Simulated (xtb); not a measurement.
# One shape, several levels: C3H4FN (SMILES NC1C=C1F)

Wanted: a comparison of 3 runs (GFN-FF, GFN2-xTB, GFN1-xTB) of C3H4FN. 

The calculation is run with xtb 6.7.1.

5 further runs of the same task are left out: 5 set aside as unsound or not needed.

## (1) Starting point

C3H4FN: 9 atoms, total charge 0, spin state singlet. SMILES: `NC1C=C1F`. The coordinates come from a GFN2-xTB relaxation. This is one conformer, not always the lowest.

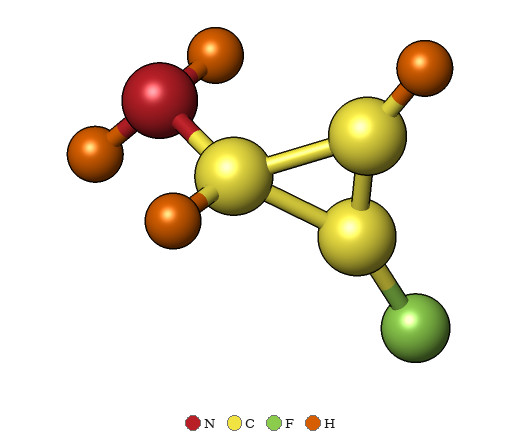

The structure, seen from a chosen angle (nitrogen red, carbon yellow, fluorine green, hydrogen orange).

## (2) Energy and forces at GFN-FF (run 1)

geom.xyz

```xyz
9

N     -1.086910    -0.346680    -0.899560
C      0.104470    -0.531180    -0.123540
C      0.206610     0.056360     1.268500
C      0.956890     0.597120     0.354900
F      1.840910     1.535280     0.047600
H     -1.539970     0.533820    -0.680720
H     -0.886960    -0.371610    -1.893650
H      0.555020    -1.495950    -0.342100
H     -0.150060     0.022850     2.268560
```

The run is started by

```sh
$ xtb geom.xyz --grad --gfnff > out.txt
```

Output:

```text
* xtb version 6.7.1
[...]
         ::                     SUMMARY                     ::
         :::::::::::::::::::::::::::::::::::::::::::::::::::::
         :: total energy              -1.588286533820 Eh    ::
         :: gradient norm              0.036176039785 Eh/a0 ::
         ::.................................................::
         :: bond energy               -1.696618818897 Eh    ::
         :: angle energy               0.071133782538 Eh    ::
         :: torsion energy             0.008579134229 Eh    ::
         :: repulsion energy           0.072534755645 Eh    ::
         :: electrostat energy        -0.041028781115 Eh    ::
         :: dispersion energy         -0.003142546787 Eh    ::
         :: HB energy                 -0.000000011863 Eh    ::
         :: XB energy                  0.000000000000 Eh    ::
         :: bonded atm energy          0.000255952431 Eh    ::
         :: external energy            0.000000000000 Eh    ::
         :: add. restraining           0.000000000000 Eh    ::
         :: total charge               0.000000000000 e     ::
[...]
molecular dipole:
                 x           y           z       tot (Debye)
 q only:       -0.762      -0.602       0.009       2.469
           -------------------------------------------------
          | TOTAL ENERGY               -1.588286533820 Eh   |
          | GRADIENT NORM               0.036176039785 Eh/α |
           -------------------------------------------------
########################################################################
[WARNING] Runtime exception occurred
-1- gfnff_setup: Could not read topology file.
########################################################################
[...]
```

Standard error:

```text
normal termination of xtb
```

It took 0.03 s on 1 thread of Intel Xeon Platinum 8259CL at 2.50GHz (Skylake/Cascade Lake), shared host.

## (3) Energy and forces at GFN2-xTB (run 2)

xcontrol

```
$chrg 0
$spin 0
$end
```

coord

```
$coord
     -2.053962222117     -0.655130252885     -1.699922032668  n
      0.197419688240     -1.003784722879     -0.233456765436  c
      0.390436314609      0.106504964384      2.397117589088  c
      1.808260031393      1.128393263537      0.670663801630  c
      3.478815720085      2.901258724615      0.089950963532  f
     -2.910121540140      1.008773599848     -1.286374367555  h
     -1.676111483498     -0.702241125172     -3.578479875898  h
      1.048835793690     -2.826935796134     -0.646475307234  h
     -0.283572302261      0.043180241948      4.286957097281  h
$end
```

The run is started by

```sh
$ xtb coord --input xcontrol --gfn 2 --json --grad | tee run.log
```

Output:

```text
* xtb version 6.7.1
[...]
          :  # basis functions                  24          :
[...]
          :  # electrons                        28          :
[...]
          :  Hamiltonian                  GFN2-xTB          :
[...]
          :  net charge                          0          :
          :  unpaired electrons                  0          :
[...]
   *** convergence criteria satisfied after 10 iterations ***
[...]
         ::                     SUMMARY                     ::
         :::::::::::::::::::::::::::::::::::::::::::::::::::::
         :: total energy             -15.996087425679 Eh    ::
         :: gradient norm              0.000518627561 Eh/a0 ::
         :: HOMO-LUMO gap              4.080782179930 eV    ::
         ::.................................................::
         :: SCC energy               -16.187015684497 Eh    ::
         :: -> isotropic ES            0.018883374739 Eh    ::
         :: -> anisotropic ES          0.003217351271 Eh    ::
         :: -> anisotropic XC          0.005916670632 Eh    ::
         :: -> dispersion             -0.004001717691 Eh    ::
         :: repulsion energy           0.190928258817 Eh    ::
         :: add. restraining           0.000000000000 Eh    ::
         :: total charge              -0.000000000000 e     ::
         :::::::::::::::::::::::::::::::::::::::::::::::::::::
[...]
        14        2.0000           -0.3742559             -10.1840 (HOMO)
        15                         -0.2242899              -6.1032 (LUMO)
[...]
     #   Z          covCN         q      C6AA      α(0)
     1   7 n        2.629    -0.335    28.623     7.946
     2   6 c        3.786     0.046    19.814     6.340
     3   6 c        2.884    -0.082    30.046     8.986
     4   6 c        2.743     0.152    24.678     8.134
     5   9 f        0.784    -0.187    11.104     3.936
     6   1 h        0.860     0.144     1.439     1.879
     7   1 h        0.860     0.151     1.395     1.850
     8   1 h        0.925     0.035     2.512     2.479
     9   1 h        0.927     0.075     2.033     2.230
[...]
molecular dipole:
                 x           y           z       tot (Debye)
 q only:       -0.368      -0.264       0.020
   full:       -0.221       0.005      -0.040       0.571
molecular quadrupole (traceless):
[...]
          | TOTAL ENERGY              -15.996087425679 Eh   |
          | GRADIENT NORM               0.000518627561 Eh/α |
          | HOMO-LUMO GAP               4.080782179930 eV   |
           -------------------------------------------------
[...]
```

Standard error:

```text
normal termination of xtb
```

Wall time 0.047 s (1 thread of Intel Xeon Platinum 8259CL at 2.50GHz (Skylake/Cascade Lake), shared host).

## (4) Energy and forces at GFN1-xTB (run 3)

struc.xyz

```xyz
9
C3H4FN
N     -1.086910    -0.346680    -0.899560
C      0.104470    -0.531180    -0.123540
C      0.206610     0.056360     1.268500
C      0.956890     0.597120     0.354900
F      1.840910     1.535280     0.047600
H     -1.539970     0.533820    -0.680720
H     -0.886960    -0.371610    -1.893650
H      0.555020    -1.495950    -0.342100
H     -0.150060     0.022850     2.268560
```

The run is started by

```sh
$ xtb struc.xyz --json --grad --gfn 1 -P 1 > out.txt
```

Output:

```text
* xtb version 6.7.1
[...]
          :  # basis functions                  28          :
[...]
          :  # electrons                        28          :
[...]
          :  Hamiltonian                  GFN1-xTB          :
[...]
          :  net charge                          0          :
          :  unpaired electrons                  0          :
[...]
   *** convergence criteria satisfied after 9 iterations ***
[...]
         ::                     SUMMARY                     ::
         :::::::::::::::::::::::::::::::::::::::::::::::::::::
         :: total energy             -16.737226520182 Eh    ::
         :: gradient norm              0.017470996526 Eh/a0 ::
         :: HOMO-LUMO gap              4.387327477597 eV    ::
         ::.................................................::
         :: SCC energy               -16.917276737702 Eh    ::
         :: -> electrostatic           0.031649035770 Eh    ::
         :: repulsion energy           0.182414675268 Eh    ::
         :: dispersion energy         -0.002364457748 Eh    ::
         :: halogen bond corr.         0.000000000000 Eh    ::
         :: add. restraining           0.000000000000 Eh    ::
         :: total charge               0.000000000000 e     ::
         :::::::::::::::::::::::::::::::::::::::::::::::::::::
[...]
        14        2.0000           -0.4055189             -11.0347 (HOMO)
        15                         -0.2442876              -6.6474 (LUMO)
[...]
     #   Z sym  total        # sym  WBO       # sym  WBO       # sym  WBO
 ---------------------------------------------------------------------------
     1   7 N    2.989 --     2 C    1.004     6 H    0.952     7 H    0.946
     2   6 C    3.919 --     1 N    1.004     8 H    0.974     4 C    0.941
                             3 C    0.927
     3   6 C    3.948 --     4 C    1.885     9 H    0.969     2 C    0.927
                             5 F    0.111
     4   6 C    3.858 --     3 C    1.885     5 F    0.964     2 C    0.941
     5   9 F    1.130 --     4 C    0.964     3 C    0.111
     6   1 H    0.972 --     1 N    0.952
     7   1 H    0.970 --     1 N    0.946
     8   1 H    1.012 --     2 C    0.974
     9   1 H    0.993 --     3 C    0.969
 ---------------------------------------------------------------------------
[...]
          | TOTAL ENERGY              -16.737226520182 Eh   |
          | GRADIENT NORM               0.017470996526 Eh/α |
          | HOMO-LUMO GAP               4.387327477597 eV   |
           -------------------------------------------------
[...]
```

Standard error:

```text
normal termination of xtb
```

Run time: 0.051 s. Hardware: 1 thread of Intel Xeon Platinum 8259CL at 2.50GHz (Skylake/Cascade Lake), shared host.

## (5) The series

```csv
run,level,energy (Eh),dipole moment (D),dispersion energy (kJ/mol),largest force (eV/Å),wall time
1,GFN-FF,-1.588287,2.47,-8.25,1.023,0.03 s
2,GFN2-xTB,-15.996087,0.57,-10.51,0.015,0.047 s
3,GFN1-xTB,-16.737227,0.69,-6.21,0.444,0.051 s
```

## (6) Results

| quantity | value |
| --- | --- |
| run 3: total energy | -16.73723 Eh |
| run 3: dipole moment | 0.69 D |
| run 3: HOMO energy | -11.03 eV |
| run 3: LUMO energy | -6.65 eV |
| run 3: HOMO–LUMO gap | 4.39 eV |
| run 3: dispersion energy | -6.21 kJ/mol |
| run 3: largest force on an atom | 0.444 eV/Å |

**Reading.** The dipole moment (its size) runs from 0.57 D (GFN2-xTB) to 2.47 D (GFN-FF). Force-field and semi-empirical energies have zeros of their own, so their totals don't compare. All runs together took 0.13 s, the longest 0.051 s.
